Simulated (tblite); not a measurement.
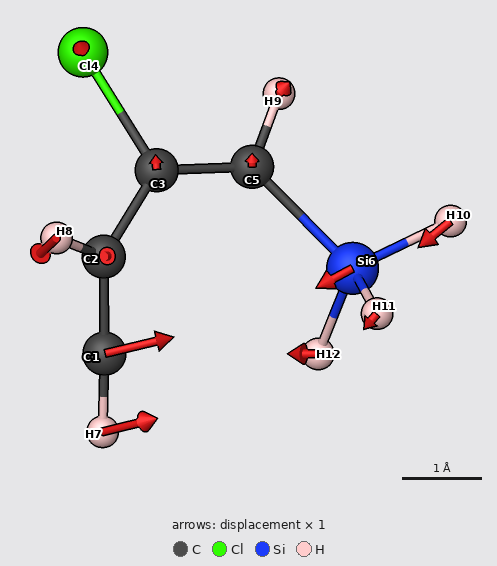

A relaxation of C₄H₆ClSi (multiplicity 2). The starting structure is drawn; red arrows show the displacements, at their true length. The two geometries are superimposed by the best rigid fit.

The picture is a ball-and-stick view, seen at a tilt.

All numbers below come from GFN2-xTB geometry optimisation, gas phase (tblite 0.8.0). 

> Describe the change and its energy.

After 71 geometry steps the energy has fallen by 0.713 eV. H7 moves most after the best rigid fit: 0.93 Å. By element the largest moves are H 0.93 Å, C 0.92 Å, Si 0.55 Å, Cl 0.26 Å. Among the contacts that change: C1–Si6 3.450 → 2.037 Å, C2–Si6 3.437 → 2.784 Å, C5–Si6 1.817 → 1.903 Å, C3–Cl4 1.765 → 1.735 Å. New bonds form, among them: C1–Si6 (3.45 → 2.04 Å). Among the angles between lasting bonds that change: C2–C1–H7 178.3° → 127.4°, C3–C5–Si6 130.2° → 113.3°, H11–Si6–H12 109.3° → 124.5°. Among other motions, torsion angles change about C2–C3 by about 40°.

The GFN2-xTB geometry optimisation behind this (12 atoms in its input) took 0.48 s on one thread of Arm Neoverse V1, with a peak memory of 0.18 GiB. The host was shared, so the time is rough.
